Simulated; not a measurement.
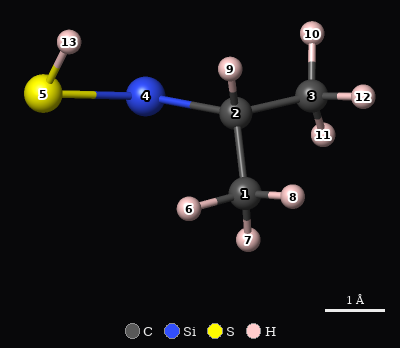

This is the input geometry for a relaxation of C3H8SSi (coarse preliminary run). Style: ball-and-stick. Shown at a tilt.

The start comes from a force field.

Computed with an electronic-structure code, RKS PBE-D4/def2-SVP.

Input file:
```yaml
crystal:
  periodic: [false, false, false]
  atoms:
    - {symbol: C, position_ang: [-1.226900, -0.473100, 0.199800]}
    - {symbol: C, position_ang: [0.191600, -0.010300, 0.062100]}
    - {symbol: C, position_ang: [1.053100, -1.256600, 0.060200]}
    - {symbol: Si, position_ang: [0.605700, 1.127400, -1.434200]}
    - {symbol: S, position_ang: [-0.289200, 3.052500, -1.039800]}
    - {symbol: H, position_ang: [-1.937200, 0.458000, 0.259800]}
    - {symbol: H, position_ang: [-1.572300, -1.020600, -0.670200]}
    - {symbol: H, position_ang: [-1.390700, -1.015700, 1.082000]}
    - {symbol: H, position_ang: [0.452700, 0.595000, 0.998200]}
    - {symbol: H, position_ang: [2.151000, -0.989600, 0.077600]}
    - {symbol: H, position_ang: [0.876400, -1.902900, -0.768500]}
    - {symbol: H, position_ang: [0.931600, -1.840700, 0.997400]}
    - {symbol: H, position_ang: [0.174600, 3.241900, 0.190400]}
basis:
  gaussian: {orbitals: def2-SVP}
hamiltonian: {xc: pbe, dispersion: d4}
relax: {f_tol: 0.03, max_steps: 200}
```

Question: Where does the relaxation end?

Answer: After 10 accepted moves (11 points after the start) the energy has fallen by 17.0 kcal/mol. Largest force component: 3.7 eV/Å at the start, 0.021 eV/Å at the end. The line search rejected the trial step at point 8 of the run, counted from 0. The largest move after the best rigid fit is that of H13, 0.68 Å. By element the largest moves are H 0.68 Å, S 0.25 Å, Si 0.23 Å, C 0.17 Å. Among the contacts that change: C1–H8 1.049 → 1.112 Å, C1–H6 1.173 → 1.109 Å, C3–H11 1.066 → 1.112 Å, S5–H13 1.328 → 1.371 Å. Bond angles that change, for instance: C1–C2–Si4 117.2° → 107.6°, C2–Si4–S5 107.2° → 100.0°, C1–C2–C3 106.5° → 111.7°. Among other motions, groups turn about Si4–S5 by about 45°.

Step by step:

```csv
step,"E − E(0), kcal/mol","largest force component, eV/Å",note
0,0.00,3.7450,
1,-11.95,1.1600,
2,-15.25,1.0320,
3,-16.31,0.5213,
4,-16.77,0.1442,
5,-16.88,0.0804,
6,-16.94,0.0378,
7,-16.96,0.0424,
8,-16.16,0.7216,rejected
9,-16.97,0.0190,
10,-16.98,0.0313,
11,-16.98,0.0215,
```

Final geometry:

```xyz
13

C    -1.2379   -0.3045    0.1884
C     0.2627    0.0254    0.0710
C     1.1259   -1.2444    0.0979
Si    0.5240    0.9939   -1.6061
S    -0.0530    2.9865   -0.9849
H    -1.8636    0.6078    0.2676
H    -1.6031   -0.8829   -0.6891
H    -1.4369   -0.9306    1.0860
H     0.5551    0.6862    0.9187
H     2.2106   -1.0166    0.0414
H     0.8860   -1.9168   -0.7542
H     0.9572   -1.8266    1.0302
H    -0.3065    2.7879    0.3480
```

The end point in the same view:

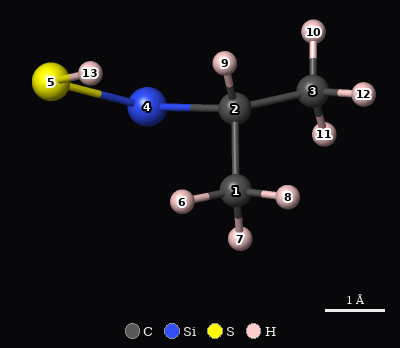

The run behind this (13 atoms in its input) needed 19 s of wall time on 4 threads (processor not recorded). The program was a development build.
